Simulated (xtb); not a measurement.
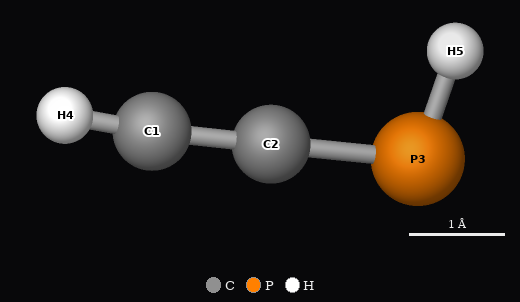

*The starting structure (ball-and-stick view, seen at a tilt; atoms are numbered from 1 in the order of the input).*

Bond lengths as drawn: C–C 1.31 Å, C–H 0.98 Å, C–P 1.61 Å and H–P 1.23 Å.

## Geometry relaxation, with input and output: C₂H₂P (charge −1) (part 1 of 3)

- system: C₂H₂P, charge −1
- method: GFN1-xTB (xtb 6.7.1)

**Input file (struc.xyz)**
```
5

C     -1.09592    -0.67391    -0.04467
C      0.13256    -0.24189     0.09222
P      1.64033     0.30317     0.25880
H     -2.03720    -0.92324    -0.15722
H      1.50374     1.43800    -0.20237
```

Launched with:
```bash
xtb -o tight -c -1 --gfn 1 --parallel 1 -- struc.xyz > out.txt
```

**Log**
```
* xtb version 6.7.1
   ID    Z sym.   atoms
    1    6 C      1, 2
    2   15 P      3
    3    1 H      4, 5

           -------------------------------------------------
          |                Calculation Setup                |
           -------------------------------------------------

          program call               : xtb -o tight -c -1 --gfn 1 --parallel 1 -- struc.xyz
          coordinate file            : struc.xyz
          omp threads                :                     1

           -------------------------------------------------
          |                 G F N 1 - x T B                 |
           -------------------------------------------------

      * Hamiltonian:
        H0-scaling (s, p, d)           1.850000    2.250000    2.000000
        zeta-weighting                 0.000000
      * Dispersion:
        s8                             2.400000
        a1                             0.630000
        a2                             5.000000
        s9                             0.000000
      * Repulsion:
        kExp                           1.500000
        rExp                           1.000000
      * Coulomb:
        alpha                          2.000000
        third order                    atomic
        anisotropic                    false
      * Halogen bond correction:
        rad-scale                      1.300000
        damping                        0.440000

          ...................................................
          :                      SETUP                      :
          :.................................................:
          :  # basis functions                  22          :
          :  # atomic orbitals                  21          :
          :  # shells                           11          :
          :  # electrons                        16          :
          :  # halogen bonds                     0          :
          :  max. iterations                   250          :
          :  Hamiltonian                  GFN1-xTB          :
          :  restarted?                      false          :
          :  GBSA solvation                  false          :
          :  PC potential                    false          :
          :  electronic temp.          300.0000000     K    :
          :  accuracy                    1.0000000          :
          :  -> integral cutoff          0.2500000E+02      :
          :  -> integral neglect         0.1000000E-07      :
          :  -> SCF convergence          0.1000000E-05 Eh   :
          :  -> wf. convergence          0.2000000E-04 e    :
          :  Broyden damping             0.4000000          :
          :  net charge                         -1          :
          :  unpaired electrons                  0          :
          ...................................................

 iter      E             dE          RMSdq      gap      omega  full diag
   1     -8.1054591 -0.810546E+01  0.103E+01    2.44       0.0  T
   2     -8.1183959 -0.129369E-01  0.575E+00    2.76       1.0  T
   3     -8.0684269  0.499690E-01  0.367E+00    2.05       1.0  T
   4     -8.1272339 -0.588069E-01  0.519E-01    2.61       1.0  T
   5     -8.1289251 -0.169123E-02  0.963E-02    2.51       1.0  T
   6     -8.1289323 -0.724737E-05  0.171E-02    2.51       2.6  T
   7     -8.1289324 -0.732570E-07  0.780E-03    2.51       5.7  T
   8     -8.1289325 -0.670340E-07  0.112E-03    2.51      39.9  T
   9     -8.1289325 -0.101488E-08  0.920E-04    2.51      48.6  T
  10     -8.1289325 -0.125393E-08  0.172E-05    2.51    2603.0  T
  11     -8.1289325 -0.786926E-12  0.361E-06    2.51   12404.1  T

   *** convergence criteria satisfied after 11 iterations ***

         #    Occupation            Energy/Eh            Energy/eV
      -------------------------------------------------------------
         1        2.0000           -0.4290696             -11.6756
         2        2.0000           -0.3380995              -9.2002
         3        2.0000           -0.2986783              -8.1274
         4        2.0000           -0.2369839              -6.4487
         5        2.0000           -0.1798738              -4.8946
         6        2.0000           -0.1774335              -4.8282
         7        2.0000           -0.1287801              -3.5043
         8        2.0000           -0.0551171              -1.4998 (HOMO)
         9                          0.0370628               1.0085 (LUMO)
        10                          0.0725170               1.9733
        11                          0.1485885               4.0433
        12                          0.1592403               4.3331
        13                          0.1819725               4.9517
       ...                                ...                  ...
        21                          2.1725500              59.1181
      -------------------------------------------------------------
                  HL-Gap            0.0921799 Eh            2.5083 eV
             Fermi-level           -0.0090272 Eh           -0.2456 eV

 SCC (total)                   0 d,  0 h,  0 min,  0.006 sec
 SCC setup                      ...        0 min,  0.000 sec (  1.773%)
 Dispersion                     ...        0 min,  0.000 sec (  0.633%)
 classical contributions        ...        0 min,  0.000 sec (  0.275%)
 integral evaluation            ...        0 min,  0.002 sec ( 25.167%)
 iterations                     ...        0 min,  0.002 sec ( 32.669%)
 molecular gradient             ...        0 min,  0.002 sec ( 36.777%)
 printout                       ...        0 min,  0.000 sec (  2.549%)

         :::::::::::::::::::::::::::::::::::::::::::::::::::::
         ::                     SUMMARY                     ::
         :::::::::::::::::::::::::::::::::::::::::::::::::::::
         :: total energy              -7.962625066188 Eh    ::
         :: gradient norm              0.291377219273 Eh/a0 ::
         :: HOMO-LUMO gap              2.508343381929 eV    ::
         ::.................................................::
         :: SCC energy                -8.128932471104 Eh    ::
         :: -> electrostatic           0.139502262691 Eh    ::
         :: repulsion energy           0.167603142170 Eh    ::
         :: dispersion energy         -0.001295737254 Eh    ::
         :: halogen bond corr.         0.000000000000 Eh    ::
         :: add. restraining           0.000000000000 Eh    ::
         :: total charge              -1.000000000000 e     ::
         :::::::::::::::::::::::::::::::::::::::::::::::::::::

      -----------------------------------------------------------
     |                   =====================                   |
     |                        A N C O P T                        |
     |                   =====================                   |
     |               Approximate Normal Coordinate               |
     |                Rational Function Optimizer                |
      -----------------------------------------------------------
      -----------------------------------------------------------
     |                   =====================                   |
     |                        A N C O P T                        |
     |                   =====================                   |
     |               Approximate Normal Coordinate               |
     |                Rational Function Optimizer                |
      -----------------------------------------------------------

          ...................................................
          :                      SETUP                      :
          :.................................................:
          :   optimization level             tight          :
          :   max. optcycles                   200          :
          :   ANC micro-cycles                  20          :
          :   degrees of freedom                 9          :
          :.................................................:
          :   RF solver                   davidson          :
          :   write xtbopt.log                true          :
          :   linear?                        false          :
          :   energy convergence         0.1000000E-05 Eh   :
          :   grad. convergence          0.8000000E-03 Eh/α :
          :   maxmium RF displ.          1.0000000          :
          :   Hlow (freq-cutoff)         0.1000000E-01      :
          :   Hmax (freq-cutoff)         5.0000000          :
          :   S6 in model hess.         20.0000000          :
          ...................................................

generating ANC from exact Hessian ...
Using Lindh-Hessian (1995)
 Shifting diagonal of input Hessian by    9.7595836536047802E-003
 Lowest  eigenvalues of input Hessian
    0.000000    0.000000    0.000000    0.000000    0.000000    0.000000
    0.010000    0.010385    0.071495    0.191516    0.435813    0.700017
    1.232489    1.374124    2.425762
 Highest eigenvalues
    0.191516    0.435813    0.700017    1.232489    1.374124    2.425762

........................................................................
.............................. CYCLE    1 ..............................
........................................................................

 iter      E             dE          RMSdq      gap      omega  full diag
   1     -8.1289325 -0.812893E+01  0.738E-08    2.51       0.0  T
   2     -8.1289325 -0.106581E-13  0.425E-08    2.51  100000.0  T
   3     -8.1289325  0.355271E-14  0.200E-08    2.51  100000.0  T
     SCC iter.                  ...        0 min,  0.001 sec
     gradient                   ...        0 min,  0.002 sec
 * total energy  :    -7.9626251 Eh     change       -0.3375078E-13 Eh
   gradient norm :     0.2913751 Eh/α   predicted     0.0000000E+00 (-100.00%)
   displ. norm   :     0.1744284 α      lambda       -0.4632962E-01
   maximum displ.:     0.1089315 α      in ANC's #7, #9, #8, ...

........................................................................
.............................. CYCLE    2 ..............................
........................................................................

 iter      E             dE          RMSdq      gap      omega  full diag
   1     -8.1407904 -0.814079E+01  0.775E-01    2.89       0.0  T
   2     -8.1424499 -0.165946E-02  0.618E-01    2.57       1.0  T
   3     -8.1443419 -0.189200E-02  0.182E-01    2.70       1.0  T
   4     -8.1443513 -0.939224E-05  0.460E-02    2.69       1.0  T
   5     -8.1443546 -0.334813E-05  0.523E-03    2.69       8.6  T
   6     -8.1443548 -0.198850E-06  0.148E-03    2.69      30.1  T
   7     -8.1443548 -0.397725E-09  0.450E-04    2.69      99.4  T
   8     -8.1443548 -0.746008E-09  0.239E-05    2.69    1871.6  T
   9     -8.1443548 -0.101608E-11  0.303E-06    2.69   14774.2  T
     SCC iter.                  ...        0 min,  0.001 sec
     gradient                   ...        0 min,  0.002 sec
 * total energy  :    -7.9922056 Eh     change       -0.2958052E-01 Eh
   gradient norm :     0.0885136 Eh/α   predicted    -0.2386961E-01 ( -19.31%)
   displ. norm   :     0.1646841 α      lambda       -0.9197012E-02
   maximum displ.:     0.1142607 α      in ANC's #1, #7, #5, ...

........................................................................
.............................. CYCLE    3 ..............................
........................................................................

 iter      E             dE          RMSdq      gap      omega  full diag
   1     -8.1384333 -0.813843E+01  0.391E-01    2.74       0.0  T
   2     -8.1386489 -0.215654E-03  0.300E-01    2.64       1.0  T
   3     -8.1388280 -0.179068E-03  0.119E-01    2.69       1.0  T
   4     -8.1388371 -0.913032E-05  0.526E-02    2.67       1.0  T
   5     -8.1388427 -0.554146E-05  0.593E-03    2.68       7.5  T
   6     -8.1388427 -0.620694E-07  0.375E-04    2.68     119.4  T
   7     -8.1388427 -0.645084E-10  0.947E-05    2.68     472.0  T
   8     -8.1388427 -0.109690E-10  0.288E-05    2.68    1554.1  T
     SCC iter.                  ...        0 min,  0.001 sec
     gradient                   ...        0 min,  0.002 sec
 * total energy  :    -7.9983281 Eh     change       -0.6122506E-02 Eh
   gradient norm :     0.0313111 Eh/α   predicted    -0.4723221E-02 ( -22.85%)
   displ. norm   :     0.2931594 α      lambda       -0.2861613E-02
   maximum displ.:     0.2043741 α      in ANC's #1, #2, #7, ...

........................................................................
.............................. CYCLE    4 ..............................
........................................................................

 iter      E             dE          RMSdq      gap      omega  full diag
   1     -8.1237348 -0.812373E+01  0.432E-01    2.57       0.0  T
   2     -8.1238110 -0.761675E-04  0.175E-01    2.65       1.0  T
   3     -8.1238364 -0.253637E-04  0.194E-01    2.57       1.0  T
   4     -8.1239580 -0.121677E-03  0.282E-02    2.61       1.6  T
   5     -8.1239588 -0.788398E-06  0.284E-03    2.61      15.7  T
   6     -8.1239589 -0.263602E-07  0.338E-04    2.61     132.4  T
   7     -8.1239589 -0.579270E-10  0.165E-04    2.61     271.1  T
   8     -8.1239589 -0.995382E-10  0.148E-05    2.61    3021.7  T
     SCC iter.                  ...        0 min,  0.001 sec
     gradient                   ...        0 min,  0.002 sec
 * total energy  :    -7.9996329 Eh     change       -0.1304771E-02 Eh
   gradient norm :     0.0191356 Eh/α   predicted    -0.1553778E-02 (  19.08%)
   displ. norm   :     0.1827057 α      lambda       -0.1003348E-02
   maximum displ.:     0.1712680 α      in ANC's #2, #1, #5, ...

........................................................................
.............................. CYCLE    5 ..............................
........................................................................

 iter      E             dE          RMSdq      gap      omega  full diag
   1     -8.1304962 -0.813050E+01  0.138E-01    2.69       0.0  T
   2     -8.1305478 -0.515675E-04  0.148E-01    2.61       1.0  T
   3     -8.1306736 -0.125772E-03  0.319E-02    2.64       1.4  T
   4     -8.1306747 -0.110419E-05  0.147E-02    2.64       3.0  T
   5     -8.1306751 -0.419535E-06  0.274E-03    2.65      16.3  T
   6     -8.1306751 -0.501362E-08  0.138E-04    2.65     323.5  T
   7     -8.1306751 -0.437375E-10  0.384E-05    2.65    1165.9  T
     SCC iter.                  ...        0 min,  0.001 sec
     gradient                   ...        0 min,  0.002 sec
 * total energy  :    -7.9997308 Eh     change       -0.9798195E-04 Eh
   gradient norm :     0.0226998 Eh/α   predicted    -0.5184235E-03 ( 429.10%)
   displ. norm   :     0.1160432 α      lambda       -0.6777371E-03
   maximum displ.:     0.0902398 α      in ANC's #2, #1, #5, ...
```

Time and hardware: the xtb run behind this (5 atoms in its input) needed 0.14 s of wall time on one thread of Intel Xeon at 2.7 GHz. The host was shared with other jobs.
